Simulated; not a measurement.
**Single-point calculation of CsC₂**

System: CsC₂ (I4/mmm, 3 atoms in the cell).
Method: DFT, PBE, plane waves, PAW, no spin polarisation.

The structure was built on a prototype by a generator; it need not be a known phase. Figures and captions count atoms from 1; the log counts them from 0 in places.

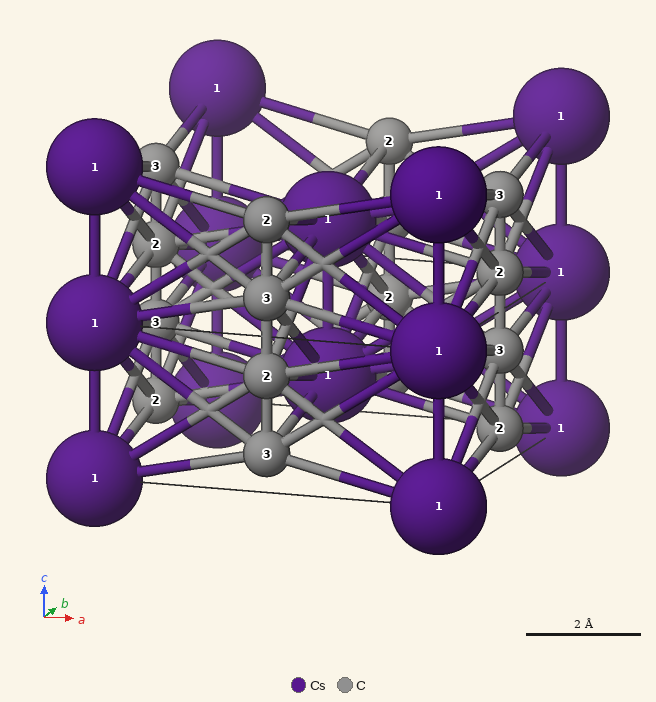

*The structure as given in the input (ball-and-stick view of the cell 2 times as large as that of the calculation, set on its symmetry axes, repeated 1 × 1 × 2, seen slightly off an axis; atoms are numbered from 1 in the order of the input).*

## The input
```yaml
crystal:
  lattice:
    - [-3.2085515739, 3.2085515739, 1.4057072622]
    - [3.2085515739, -3.2085515739, 1.4057072622]
    - [3.2085515739, 3.2085515739, -1.4057072622]
  atoms:
    - { symbol: Cs, position: [0.0, 0.0, 0.0] }
    - { symbol: C, position: [0.75, 0.25, 0.5] }
    - { symbol: C, position: [0.25, 0.75, 0.5] }
basis:
  ecutwfc: 420
  ecutrho_ratio: 6
kpoints:
  mp_grid: { grid: [18, 18, 18] }
hamiltonian:
  xc: pbe
scf:
  occupations: { method: gaussian, width: 0.1 }
  mixing: { preconditioner: none }
output:
  forces: true
  eigenvalues: true
  stress: true
```

Run on 1 thread of Arm Neoverse V2, 128 GiB of memory available, shared host.

Launched with:
```bash
dft run input.yaml --threads 1 --pin off --max-ram 2560MiB --backend cpu --events-out ev --progress --plain --runs-dir out
```

## Output
```
Engine: dft, aarch64-unknown-linux-gnu
Pseudopotentials: kind: paw
Pseudopotential: Cs, paw, valence charge 9, recommended cutoff 420 eV (normal), Cs.paw
Pseudopotential: C, paw, valence charge 4, recommended cutoff 420 eV (normal), C.paw
Functional definition: PBE
  parameter kappa = 0.804
  parameter beta = 0.06672455060314922
  exchange = pbe_x(kappa = kappa, mu = beta*pi^2/3)
  correlation = pbe_c(beta = beta)
Crystal: 3 atoms, lattice volume = 57.886 Å³
Basis set: ecut = 420 eV, 1125 PW (Γ), exchange–correlation on 80×80×80 points (8 copies of the dense FFT grid, shifted against one another)
Bands: 13, of which v1, the nominal top of the filled ones, is band 9 counted from 1 (8 counted from 0)
Symmetry: 16 space group operations
Space group: I4/mmm (ITA 139), of the structure as read, at distance tolerance 3.9e-5 Å
k-points: 480 of 5832
Non-local potential: Cs, projectors of the file, l = 0: 3, l = 1: 2, l = 2: 2, l = 3: 2
Non-local potential: C, projectors of the file, l = 0: 2, l = 1: 2, l = 2: 1
PAW form: soft (Blöchl's): semilocal exchange-correlation on the pseudo side does not see the compensation charge
PAW one-centre angular grid: Cs, 194 points (default); XC on 64 Gauss nodes
PAW one-centre angular grid: C, 110 points (default); XC on 64 Gauss nodes
Initial density: superposition of atomic densities (neutral atoms: chi_scale 0, normalization atom), corrected by the library's trained network
Initial wavefunctions: pseudopotential atomic-orbital guess
Functional: x = pbe(κ = 0.804, μ = 0.2195149727645171), c = pbe(β = 0.06672455060314922)
SCF iter   1: F=—  HF=-6169.824703 eV  |F-HF|=—  |Δ(HF+E_count)|=         —  Δρ=4.42e-3  dr2=2.09e-2  ethr=1.77e-3  ⟨swp⟩=7.2  Hψ=43433  notcnv=0
SCF iter   2: F=—  HF=-6169.827598 eV  |F-HF|=—  |Δ(HF+E_count)|=   2.89e-3  Δρ=3.02e-3  dr2=5.29e-3  ethr=1.23e-4  ⟨swp⟩=2.6  Hψ=14299  notcnv=0  defer=217
SCF iter   3: F=—  HF=-6169.828444 eV  |F-HF|=—  |Δ(HF+E_count)|=   8.47e-4  Δρ=1.21e-3  dr2=7.66e-4  ethr=3.11e-5  ⟨swp⟩=2.3  Hψ=8297  notcnv=0  defer=217
SCF iter   4: F=—  HF=-6169.829414 eV  |F-HF|=—  |Δ(HF+E_count)|=   9.70e-4  Δρ=4.87e-4  dr2=1.35e-4  ethr=4.51e-6  ⟨swp⟩=2.4  Hψ=8895  notcnv=0  defer=217
SCF iter   5: F=—  HF=-6169.829583 eV  |F-HF|=—  |Δ(HF+E_count)|=   1.69e-4  Δρ=9.92e-5  dr2=7.69e-6  ethr=7.96e-7  ⟨swp⟩=2.3  Hψ=9083  notcnv=0  defer=217
SCF iter   6: F=—  HF=-6169.829616 eV  |F-HF|=—  |Δ(HF+E_count)|=   3.24e-5  Δρ=8.74e-6  dr2=5.23e-8  ethr=5.88e-10  ⟨swp⟩=8.0  Hψ=41841  notcnv=0
SCF iter   7: F=-6169.829616 eV  HF=-6169.829616 eV  |F-HF|=1.64e-9  |Δ(HF+E_count)|=   1.39e-7  Δρ=1.16e-6  dr2=1.09e-9  ethr=3.07e-10  ⟨swp⟩=3.2  Hψ=24662  notcnv=0
SCF 1 converged in 7 iterations: F = -6169.829616 eV  dr2 = 1.09e-9
  greatest PAW one-centre occupation: 0.927 electrons in one spin orbital (limit 2), on the Cs atom at site 0 (counted from 0), in its partial waves of l = 0
SCF converged after 7 iterations
Free energy (F): -6169.829616 eV
Harris-Foulkes:  -6169.829616 eV  (|F-HF|=1.64e-9)
Internal energy: -6169.825727 eV  (E = F + TS)
E sigma→0 (E₀):  -6169.827671 eV
Entropy (-TS):   -0.003889 eV (-1.296 meV/atom)
Fermi energy:    8.851472 eV
--- Per-component energies (eV) ---
  E_band       = -32.312340
  E_kinetic    = 321.339108
  E_local      = -455.534210  (includes V_loc(G=0)·N_el)
  E_nonlocal   = 82.569961
  E_hartree    = 148.837694
  E_xc         = -269.794887
  E_vxc        = -244.767514  (∫ρ·V_xc dr)
  E_paw        = -5264.919820  (= ΣΔE_a)
  E_vpaw       = -33.594997  (= ΣTr[D̂ρ^β])
  E_aug_tail   = 0.000002  (compensation charges beyond the density's cutoff)
  E_ewald      = -732.323576
  E_smearing   = -0.003889  (= −TS)
  E_closure    = -0.000000  (closes the sum)
  Σ components = -6169.829616   (vs F -6169.829616, Δ=0.00e0)
--- Forces (eV/Å), atoms counted from 1 ---
  atom   1  Cs     0.00000000     0.00000000     0.00000000
  atom   2  C      0.00000000    -0.00000000     0.00000000
  atom   3  C      0.00000000    -0.00000000     0.00000000
  max |Σ_I F_I| component: 1.13e-17 eV/Å
--- Stress (GPa, compression-positive) ---
        0.021439       0.000000       0.000000
        0.000000       0.021439      -0.000000
        0.000000       0.000000      -0.012451
  P = ⅓ Tr σ = 0.0101 GPa (0.101 kbar)
--- Band table (eV; the first three rows and the last of 480) ---
  k-point 0: bands = ["-15.7448", "-7.7412", "-2.2312", "-2.2312", "-0.2958", "2.6015", "3.2502", "3.2502", "9.1475", "9.9408", "12.0097", "12.2405", "12.3606"]
  k-point 1: bands = ["-15.7438", "-7.7455", "-2.2286", "-2.2261", "-0.2957", "2.6009", "3.2192", "3.2299", "9.1971", "10.0076", "12.0065", "12.2402", "12.4099"]
  k-point 2: bands = ["-15.7408", "-7.7578", "-2.2212", "-2.2116", "-0.2955", "2.5991", "3.1323", "3.1721", "9.3435", "10.2008", "11.9971", "12.2408", "12.5539"]
  k-point 479: bands = ["-15.6841", "-7.7578", "-2.7097", "-2.7097", "-0.3028", "2.5582", "3.3979", "3.3979", "11.7843", "11.9953", "12.0552", "14.2979", "14.4438"]
```

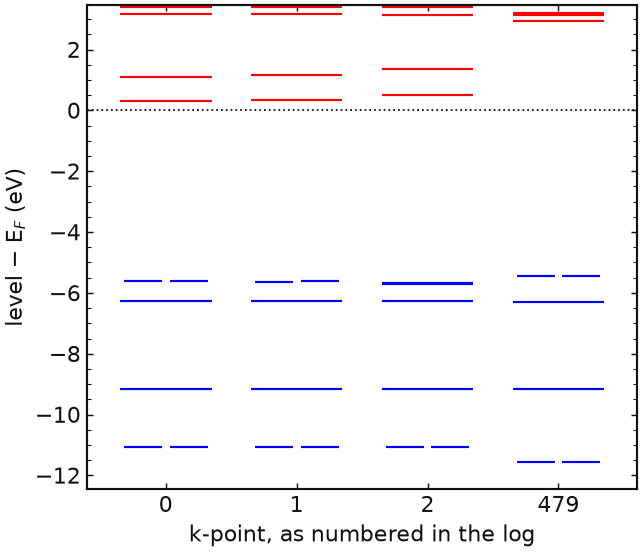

*Kohn–Sham levels near the Fermi level (dotted) at the few k-points that the log prints; levels within 0.02 eV of each other stand side by side.*

The system is metallic on the full mesh.

## Results in brief

```json
{"quantity": "outcome", "value": "converged"}
{"quantity": "space group (tolerance 0.01 Å)", "value": "I4/mmm (139)"}
{"quantity": "electrons treated", "value": "17"}
{"quantity": "free energy", "value": "−6169.8296 eV"}
{"quantity": "Fermi energy", "value": "8.851 eV"}
{"quantity": "gap on the k-point mesh", "value": "none (metallic)"}
{"quantity": "pressure", "value": "0.01 GPa"}
{"quantity": "largest force (length of the vector)", "value": "under 0.001 eV/Å"}
{"quantity": "wall time", "value": "25 s"}
{"quantity": "peak memory", "value": "0.6 GiB"}
```

## Remarks

Settings chosen away from the usual ones: basis.ecutrho_ratio set to 6; scf.mixing.preconditioner set to none.
